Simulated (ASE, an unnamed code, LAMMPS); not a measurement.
## Convergence of a linear-scaling basis for (8,0) carbon nanotube in a second wall (200 atoms)

Wanted: errors and times of a linear-scaling basis for (8,0) carbon nanotube in a second wall (200 atoms). A setting counts as converged where the r.m.s. difference of forces stays under 1 % of the r.m.s. force.

Method: Kohn-Sham DFT, r2SCAN+D4, PAW (set soft_2), plane waves, in the unnamed code.

**1. The starting structure**

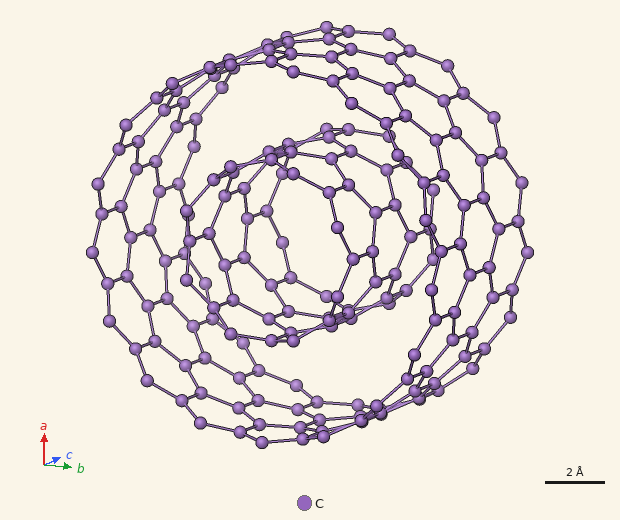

The cell as given, at a slant to the c axis (carbon purple).

The cell holds 200 atoms: 200 C. Its edges and angles: a = 23.312 Å, b = 23.255 Å, c = 8.368 Å, α = 90.0°, β = 90.0°, γ = 90.0°. It derives from C (graphene). Graphene sheet (a = 2.46 Å) rolled into a (8,0) tube of diameter 6.26 Å inside an (17, 0) tube, 2 periods, 10 Å of vacuum; minimised with a classical potential (one cell length free). Regions: inner wall, 64 atoms (64 C); outer wall, 136 atoms (136 C). Vacuum lies along a and b. The structure repeats along c.

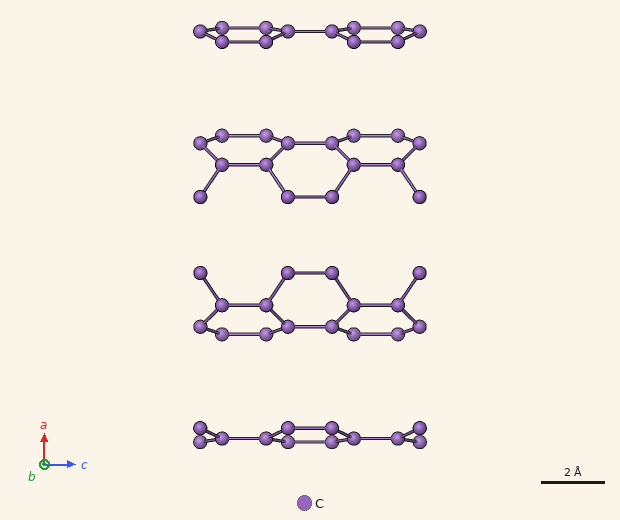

A slice 6 Å thick through the middle of the cell.

Limits known from the start: Beside vacuum, support functions can miss their usual error bounds without a warning. Only the Γ point is sampled, in a cell whose periodic width is 8 Å.

**2. How the cell was made**

A minimisation with a classical potential prepares the built cell.

This step: classical potential: AIREBO (Stuart, Tutein and Harrison, J. Chem. Phys. 112, 6472 (2000)) (LAMMPS stable Jul 2025 - Update 4).

File in.lammps:

```
units metal
atom_style atomic
boundary p p p
atom_modify map array
read_data structure.data
pair_style airebo 3.0 1 1
pair_coeff * * CH.airebo C
thermo_style custom step temp pe press lx ly lz fmax
thermo 200
min_style cg
minimize 0 1e-4 3000 30000
fix box all box/relax z 0.0 vmax 0.001
minimize 0 1e-4 3000 30000
unfix box
minimize 0 1e-4 2000 20000
write_data relaxed.data nocoeff
```

The run is started by

```bash
$ lmp -in in.lammps -log log.lammps -screen none -nocite
```

Numbers of over 12 decimals in the logs are rounded to 6 here.

What it wrote:

```text
LAMMPS (22 Jul 2025 - Update 4)
  200 atoms
   Step          Temp          PotEng         Press            Lx             Ly             Lz            Fmax     
         0   0             -1475.4096     -36726.003      23.311719      23.254934      8.52169        0.21812076   
        44   0             -1476.4611     -23247.789      23.311719      23.254934      8.52169        7.9113332e-06
Minimization stats:
  Stopping criterion = force tolerance
  Energy initial, next-to-last, final = 
     -1475.40961435662  -1476.46113979282  -1476.46113979299
  Force two-norm initial, final = 2.6123331 5.9220035e-05
  Force max component initial, final = 0.21812076 7.9113332e-06
  Iterations, force evaluations = 44 88
   Step          Temp          PotEng         Press            Lx             Ly             Lz            Fmax     
        44   0             -1476.4611     -23247.789      23.311719      23.254934      8.52169        7.9113332e-06
       200   0             -1478.2795      3.1223865      23.311719      23.254934      8.3675716      0.00039241172
       400   0             -1478.2795      0.19871899     23.311719      23.254934      8.367569       2.3164863e-05
       448   0             -1478.2795     -0.24509688     23.311719      23.254934      8.3675685      9.5251629e-06
Minimization stats:
  Stopping criterion = force tolerance
  Energy initial, next-to-last, final = 
     -1476.46113979299  -1478.27947985389  -1478.27947985392
  Force two-norm initial, final = 201.09681 9.0855883e-05
  Force max component initial, final = 201.09681 5.6284153e-05
  Iterations, force evaluations = 404 789
   Step          Temp          PotEng         Press            Lx             Ly             Lz            Fmax     
       448   0             -1478.2795     -0.24509688     23.311719      23.254934      8.3675685      9.5251629e-06
       449   0             -1478.2795     -0.23332456     23.311719      23.254934      8.3675685      6.8790317e-06
Minimization stats:
  Stopping criterion = force tolerance
  Energy initial, next-to-last, final = 
     -1478.27947985392  -1478.27947985392  -1478.27947985398
  Force two-norm initial, final = 7.1322405e-05 5.4998251e-05
  Force max component initial, final = 9.5251629e-06 6.8790317e-06
  Iterations, force evaluations = 1 2
```

**3. Plane-wave single point**

This run is the reference for what follows, at a cutoff of 500 eV.

File input.yaml:

```yaml
crystal:
  lattice:
    - [23.31172, 0.0, 0.0]
    - [0.0, 23.25493, 0.0]
    - [0.0, 0.0, 8.36757]
  atoms:
    - { symbol: C, position: [0.63527, 0.5, 0.17528] }
    - { symbol: C, position: [0.62498, 0.55189, 0.09314] }
    - { symbol: C, position: [0.59565, 0.59589, 0.17528] }
    - { symbol: C, position: [0.55177, 0.62528, 0.09314] }
    - { symbol: C, position: [0.62498, 0.55189, 0.42528] }
    - { symbol: C, position: [0.59565, 0.59589, 0.34314] }
    - { symbol: C, position: [0.5, 0.63561, 0.17528] }
    - { symbol: C, position: [0.44823, 0.62528, 0.09314] }
    - { symbol: C, position: [0.55177, 0.62528, 0.42528] }
    - { symbol: C, position: [0.5, 0.63561, 0.34314] }
    - { symbol: C, position: [0.40435, 0.59589, 0.17528] }
    - { symbol: C, position: [0.37502, 0.55189, 0.09314] }
    - { symbol: C, position: [0.44823, 0.62528, 0.42528] }
    - { symbol: C, position: [0.40435, 0.59589, 0.34314] }
    - { symbol: C, position: [0.36472, 0.5, 0.17528] }
    - { symbol: C, position: [0.37502, 0.44811, 0.09314] }
    - { symbol: C, position: [0.37502, 0.55189, 0.42528] }
    - { symbol: C, position: [0.36472, 0.5, 0.34314] }
    - { symbol: C, position: [0.40435, 0.40411, 0.17528] }
    - { symbol: C, position: [0.44823, 0.37472, 0.09314] }
    - { symbol: C, position: [0.37502, 0.44811, 0.42528] }
    - { symbol: C, position: [0.40435, 0.40411, 0.34314] }
    - { symbol: C, position: [0.5, 0.36439, 0.17528] }
    - { symbol: C, position: [0.55177, 0.37472, 0.09314] }
    - { symbol: C, position: [0.44823, 0.37472, 0.42528] }
    - { symbol: C, position: [0.5, 0.36439, 0.34314] }
    - { symbol: C, position: [0.59565, 0.40411, 0.17528] }
    - { symbol: C, position: [0.62498, 0.44811, 0.09314] }
    - { symbol: C, position: [0.55177, 0.37472, 0.42528] }
    - { symbol: C, position: [0.59565, 0.40411, 0.34314] }
    - { symbol: C, position: [0.62498, 0.44811, 0.42528] }
    - { symbol: C, position: [0.63527, 0.5, 0.34314] }
    [... 162 atom lines left out ...]
    - { symbol: C, position: [0.763, 0.39786, 0.67577] }
    - { symbol: C, position: [0.77728, 0.44804, 0.59265] }
    - { symbol: C, position: [0.73984, 0.35113, 0.92577] }
    - { symbol: C, position: [0.763, 0.39786, 0.84265] }
    - { symbol: C, position: [0.77728, 0.44804, 0.92577] }
    - { symbol: C, position: [0.78213, 0.5, 0.84265] }
kpoints:
  mp_grid: { grid: [1, 1, 1] }
hamiltonian:
  xc: r2scan
  dispersion: d4
scf:
  occupations: { method: gaussian, width: 0.025 }
output:
  forces: true
  populations: true
  dos:
    method: { smearing: { sigma: 0.08 } }
    de: 0.1
    projected:
      site_lists:
        C: [C]
        inner_wall: [0, 1, 2, 3, 4, 5, 6, 7, 8, 9, 10, 11, 12, 13, 14, 15, 16, 17, 18, 19, 20, 21, 22, 23, 24, 25, 26, 27, 28, 29, 30, 31, 100, 101, 102, 103, 104, 105, 106, 107, 108, 109, 110, 111, 112, 113, 114, 115, 116, 117, 118, 119, 120, 121, 122, 123, 124, 125, 126, 127, 128, 129, 130, 131]
  eigenvalues: true
  write_density: true
  write_potential: true
  volumetric_format: npy
```

The run is started by

```bash
$ dft run input.yaml --threads 8 --pin off --max-ram 15872MiB --backend cpu --events-out ev --progress --plain --runs-dir out
```

What it wrote:

```text
Engine: dft, aarch64-unknown-linux-gnu
Pseudopotentials: kind: paw
Pseudopotential: C, paw, valence charge 4, recommended cutoff 500 eV (meta_gga), C.paw
Functional definition: r2SCAN
  parameter k0 = 0.174
  parameter k1 = 0.065
  parameter a1 = 4.9479
  exchange = r2scan_x(k0 = k0, k1 = k1, a1 = a1)
  correlation = r2scan_c
Crystal: 200 atoms, lattice volume = 4536.164 Å³
Basis set: ecut = 500 eV, 115191 PW (Γ), exchange–correlation on 720×720×256 points (64 copies of the dense FFT grid, shifted against one another)
Bands: 600, of which v1, the nominal top of the filled ones, is band 400 counted from 1 (399 counted from 0)
Symmetry: 8 space group operations
Space group: Pmm2 (ITA 25), of the structure as read, at distance tolerance 1.7e-4 Å
k-points: 1
Non-local potential: C, projectors of the file, l = 0: 2, l = 1: 2, l = 2: 1
PAW form: soft (Blöchl's): semilocal exchange-correlation on the pseudo side does not see the compensation charge
PAW frozen core: C, regenerated for the run's functional (the file was generated under x = pbe(κ = 0.804, μ = 0.219515), c = pbe(β = 0.066725))
PAW one-centre angular grid: C, 302 points (default); XC on 239 of its mesh's 2573 points in the sphere
Initial density: superposition of atomic densities (neutral atoms: chi_scale 0, normalization atom), corrected by the library's trained network
Initial wavefunctions: pseudopotential atomic-orbital guess
Functional: x = r2scan, c = r2scan; τ floored in thin density (d = 2e-4 eV/Å³)
SCF iter   1: F=—  HF=-50303.321603 eV  |F-HF|=—  |Δ(HF+E_count)|=         —  Δρ=5.35e-3  dr2=9.05e-1  dr2_τ=4.57e1  ethr=1.77e-3  ⟨swp⟩=7.0  Hψ=2797  notcnv=0  defer=172
preconditioner: auto → Resta (q_TF=auto, 2.043 Å⁻¹)  ε∞=2.0  [insulator: Δε(μ)=0.486 eV  Ē_g=15.873 eV  σ=0.025 eV  W_gap=1.00  n_scr=652 (ndim 8)  ℏωp=15.6 eV  f_vac=0.604  D(μ)=0.00/eV (n_scr^D=0)  ε∞_Penn≈2.0  vacuum switching on, ρ_ref=1.8e-2 e/Å³]
SCF iter   2: F=—  HF=-50307.368523 eV  |F-HF|=—  |Δ(HF+E_count)|=    4.05e0  Δρ=3.35e-3  dr2=1.88e-1  dr2_τ=9.31e-3  ethr=1.13e-4  ⟨swp⟩=2.0  Hψ=1099  notcnv=0  defer=191
SCF iter   3: F=—  HF=-50307.471697 eV  |F-HF|=—  |Δ(HF+E_count)|=   1.03e-1  Δρ=6.55e-4  dr2=2.31e-2  dr2_τ=2.10e-3  ethr=2.35e-5  ⟨swp⟩=2.0  Hψ=636  notcnv=0  defer=191
SCF iter   4: F=—  HF=-50307.498685 eV  |F-HF|=—  |Δ(HF+E_count)|=   2.70e-2  Δρ=5.18e-4  dr2=2.96e-1  dr2_τ=1.09e-3  ethr=2.89e-6  ⟨swp⟩=2.0  Hψ=721  notcnv=0  defer=191  recentre
SCF iter   5: F=—  HF=-50307.479699 eV  |F-HF|=—  |Δ(HF+E_count)|=   1.90e-2  Δρ=1.91e-4  dr2=2.72e-3  dr2_τ=3.92e-5  ethr=2.89e-6  ⟨swp⟩=2.0  Hψ=654  notcnv=0  defer=191
SCF iter   6: F=—  HF=-50307.480786 eV  |F-HF|=—  |Δ(HF+E_count)|=   1.09e-3  Δρ=1.32e-4  dr2=9.46e-3  dr2_τ=7.38e-5  ethr=3.40e-7  ⟨swp⟩=2.0  Hψ=936  notcnv=0  defer=191  recentre
SCF iter   7: F=—  HF=-50307.479966 eV  |F-HF|=—  |Δ(HF+E_count)|=   8.21e-4  Δρ=8.46e-5  dr2=2.21e-4  dr2_τ=1.81e-5  ethr=3.40e-7  ⟨swp⟩=2.0  Hψ=655  notcnv=0  defer=191
SCF iter   8: F=—  HF=-50307.480158 eV  |F-HF|=—  |Δ(HF+E_count)|=   1.92e-4  Δρ=1.47e-5  dr2=1.22e-5  dr2_τ=7.36e-7  ethr=2.77e-8  ⟨swp⟩=2.0  Hψ=707  notcnv=0  defer=191
SCF iter   9: F=—  HF=-50307.481552 eV  |F-HF|=—  |Δ(HF+E_count)|=   1.39e-3  Δρ=1.23e-5  dr2=4.67e-6  dr2_τ=2.25e-7  ethr=1.53e-9  ⟨swp⟩=2.0  Hψ=761  notcnv=0  defer=191
SCF iter  10: F=—  HF=-50307.481559 eV  |F-HF|=—  |Δ(HF+E_count)|=   6.86e-6  Δρ=5.00e-6  dr2=1.28e-6  dr2_τ=6.76e-8  ethr=5.83e-10  ⟨swp⟩=2.0  Hψ=628  notcnv=0  defer=191
SCF iter  11: F=—  HF=-50307.481560 eV  |F-HF|=—  |Δ(HF+E_count)|=   1.09e-6  Δρ=2.27e-6  dr2=3.09e-7  dr2_τ=3.33e-8  ethr=1.60e-10  ⟨swp⟩=2.0  Hψ=702  notcnv=0  defer=191
SCF iter  12: F=-50307.481561 eV  HF=-50307.481561 eV  |F-HF|=3.65e-9  |Δ(HF+E_count)|=   3.38e-7  Δρ=3.80e-7  dr2=9.59e-9  dr2_τ=8.07e-10  ethr=1.25e-11  ⟨swp⟩=35.0  Hψ=7312  notcnv=0
SCF 1 converged in 12 iterations: F = -50307.481561 eV  dr2 = 9.59e-9
  greatest PAW one-centre occupation: 0.697 electrons in one spin orbital (limit 2), on the C atom at site 168 (counted from 0), in its partial waves of l = 0
WARN: The output density's exchange-correlation potential varies sharply where the density is thin. Do not read a vacuum level from v_tot or v_xc, or from such a field of the output density. On a cell that repeats whose density bears no net charge and no dipole along the vacuum's axis use v_es (v_loc + v_h of the components); [...]
SCF converged after 12 iterations
Free energy (F): -50307.481561 eV
Harris-Foulkes:  -50307.481561 eV  (|F-HF|=3.65e-9)
Internal energy: -50307.481561 eV  (E = F + TS)
E sigma→0 (E₀):  -50307.481561 eV
Fermi energy:    0.056903 eV
--- Per-component energies (eV) ---
  E_band       = -7845.386384
  E_kinetic    = 18434.423289
  E_local      = -441853.158343  (includes V_loc(G=0)·N_el)
  E_nonlocal   = 5452.674859
  E_hartree    = 211964.229491
  E_xc         = -9500.427327
  E_vxc        = -13169.491509  (∫ρ·V_xc dr)
  E_paw        = -20199.185533  (= ΣΔE_a)
  E_vpaw       = -1379.702099  (= ΣTr[D̂ρ^β])
  E_aug_tail   = 0.001112  (compensation charges beyond the density's cutoff)
  E_vtau       = 741.395545  (kinetic-family band-sum trace: ∫τ·v_τ [+ j·A + Jᵃ·Aᵃ] dr)
  E_ewald      = 185410.198932
  E_disp       = -11.283293  (pairwise vdW)
  E_core_change = -4.954747  (= ΣΔE_core)
  E_smearing   = -0.000000  (= −TS)
  E_closure    = -0.000000  (closes the sum)
  Σ components = -50307.481561   (vs F -50307.481561, Δ=0.00e0)
--- Forces (eV/Å), atoms counted from 1 ---
  atom   1  C      0.15249630     0.00000000     0.10396795
  atom   2  C      0.13861035     0.06609948    -0.10026005
  atom   3  C      0.11359591     0.10050879     0.10264668
  atom   4  C      0.05272436     0.14448791    -0.10138761
  atom   5  C      0.13861035     0.06609948     0.10026005
  atom   6  C      0.11359591     0.10050879    -0.10264668
  atom   7  C     -0.00030773     0.15128532     0.10131581
  atom   8  C     -0.05179786     0.14372339    -0.10268304
  atom   9  C      0.05272436     0.14448791     0.10138761
  atom  10  C     -0.00030773     0.15128532    -0.10131581
  atom  11  C     -0.11543717     0.10090222     0.10009275
  atom  12  C     -0.13672785     0.06491191    -0.10247506
  atom  13  C     -0.05179786     0.14372339     0.10268304
  atom  14  C     -0.11543717     0.10090222    -0.10009275
[...]
atom 199  C      0.13853600    -0.02342424    -0.47753341
  atom 200  C      0.12872321     0.00000000     0.47902841
  max |Σ_I F_I| component: 9.47e-5 eV/Å
--- Band table (eV) ---
  k-point 0: bands = ["-21.3771", "-21.0958", "-21.0913", "-21.0913", [... 584 levels ...], "8.5096", "8.5107", "8.5115", "8.5325", "8.5383", "8.5394", "8.5445", "8.5696", "8.5766", "8.6294", "8.6556", "8.6751"]
--- Löwdin populations: 200 sites ---
  site symbol       q [e]
     0      C      3.9644
     1      C      3.9646
     2      C      3.9645
[...]
199      C      3.9570
  spilling = 0.010135 (of n_electrons = 800.000000)
```

Elapsed: 2.2 min, on 8 threads of Arm Neoverse V2, shared host; peak memory 13 GiB.

The program notes that the exchange-correlation potential is rough where the density is thin.

Read from the output:

- free energy: -50307.4816 eV
- free energy per atom: -251.5374 eV/atom
- SCF cycles: 12
- r.m.s. force component: 0.2455 eV/Å
- longest force: 0.5116 eV/Å
- Fermi energy: 0.0569 eV
- gap (highest filled to lowest empty level): 0.2883 eV
- spilling of the projection: 0.01013

Length of the force by element:

| element | coordination | atoms | mean length of the force (eV/Å) | spread | least | most |
| --- | --- | --- | --- | --- | --- | --- |
| C | all | 200 | 0.399 | 0.148 | 0.182 | 0.512 |

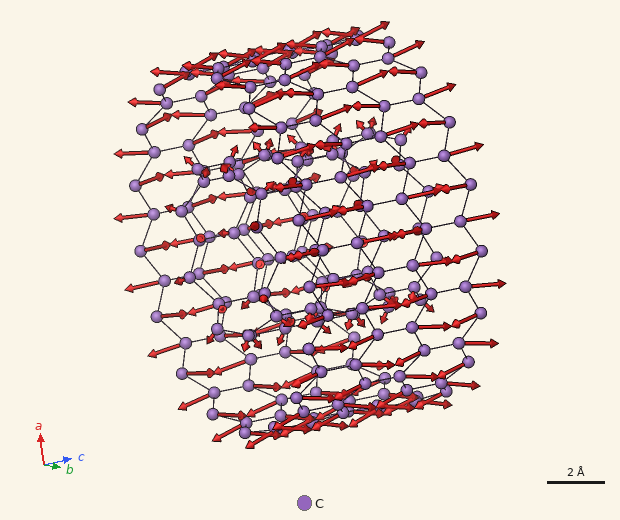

Forces as arrows; the longest in the cell is 0.512 eV/Å.

The mean of these charges, 0.041 e, is only the charge that the projection spills.

Löwdin charges by element (they lack the spilled electrons, 0.041 e an atom on average):

| element | coordination | atoms | mean charge (e) | spread | least | most |
| --- | --- | --- | --- | --- | --- | --- |
| C | all | 200 | 0.0405 | 0.0035 | 0.0354 | 0.043 |

By region:

| region | atoms | mean length of the force (eV/Å) |
| --- | --- | --- |
| inner wall | 64 | 0.183 |
| outer wall | 136 | 0.5 |

Density of states as counts of states in windows of 1 eV (from the Fermi level), total and the larger projections:

| from (eV) | to (eV) | total | C p | inner wall | C s |
| --- | --- | --- | --- | --- | --- |
| -14 | -13 | 39.3 | 24.4 | 7.9 | 14.6 |
| -13 | -12 | 14.2 | 9.4 | 8.0 | 4.7 |
| -12 | -11 | 28.0 | 22.3 | 7.9 | 5.3 |
| -11 | -10 | 30.8 | 25.4 | 7.0 | 5.1 |
| -10 | -9 | 34.3 | 28.1 | 13.6 | 5.9 |
| -9 | -8 | 60.4 | 51.8 | 19.4 | 7.9 |
| -8 | -7 | 75.0 | 70.5 | 24.7 | 3.7 |
| -7 | -6 | 86.0 | 82.1 | 25.2 | 3.1 |
| -6 | -5 | 61.5 | 59.8 | 14.5 | 1.2 |
| -5 | -4 | 36.0 | 35.2 | 15.1 | 0.6 |
| -4 | -3 | 50.5 | 50.2 | 16.0 | 0.1 |
| -3 | -2 | 36.1 | 35.8 | 12.9 | 0.1 |
| -2 | -1 | 15.6 | 15.4 | 2.9 | 0.1 |
| -1 | 0 | 13.9 | 13.8 | 5.7 | 0.0 |
| 0 | 1 | 22.0 | 21.2 | 13.0 | 0.3 |
| 1 | 2 | 25.9 | 24.7 | 3.6 | 0.2 |
| 2 | 3 | 20.1 | 19.0 | 0.8 | 0.0 |
| 3 | 4 | 25.2 | 20.9 | 11.3 | 0.1 |
| 4 | 5 | 40.3 | 20.9 | 16.9 | 1.9 |

The curve was stored every 0.100 eV, coarse against its broadening of 0.08 eV, so these counts are rough.

Between -22 and -14 eV lie 218 more states.

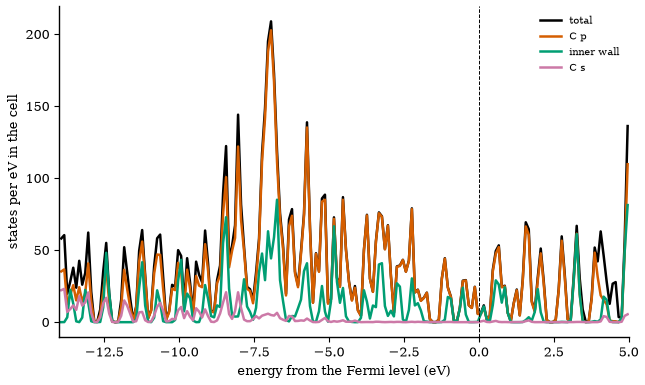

Total and projected density of states, with the broadening of the input.

The levels nearest the highest filled one (over half full), pooled over k-points and spins:

| level less the highest filled one (eV) | occupation |
| --- | --- |
| -0.402 | 2 |
| -0.400 | 2 |
| -0.270 | 2 |
| -0.270 | 2 |
| -1.0e-4 | 2 |
| 0 | 2 |
| 0.288 | 0 |
| 0.635 | 0 |
| 0.635 | 0 |
| 0.685 | 0 |
| 0.685 | 0 |
| 0.803 | 0 |

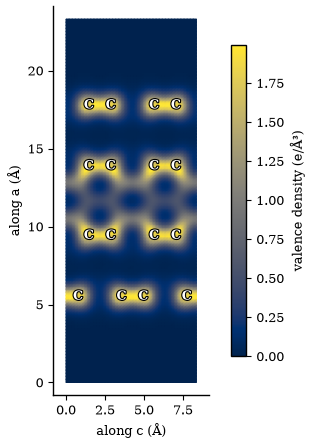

Valence density in the ca plane at fractional y = 0.398, with atoms of C within 0.2 Å of it. It is the smooth field of the valence electrons, not physical close to the nuclei.

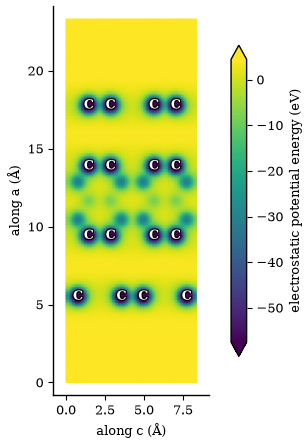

Electrostatic potential energy in the ca plane at fractional y = 0.398, with atoms of C within 0.2 Å of it. With pseudopotentials it is smooth inside the atoms' cores, unlike the true potential.

Löwdin charges run from +0.04 to +0.04 e, about a mean that is the spilled charge alone. Within 0.4 eV of the Fermi level the largest share is C p (98 % of the projected weight).

[end of part 1 of 2]

[Logs are printed without paths, hosts, clocks, repeated set-up lines and the standing remarks that a program may print on its own settings, such as how far it seeks lower states.]

[Hosts, paths, dates, database ids (printed as entryN), source tags and the programs' standing remarks are cut or masked in the printed files.]
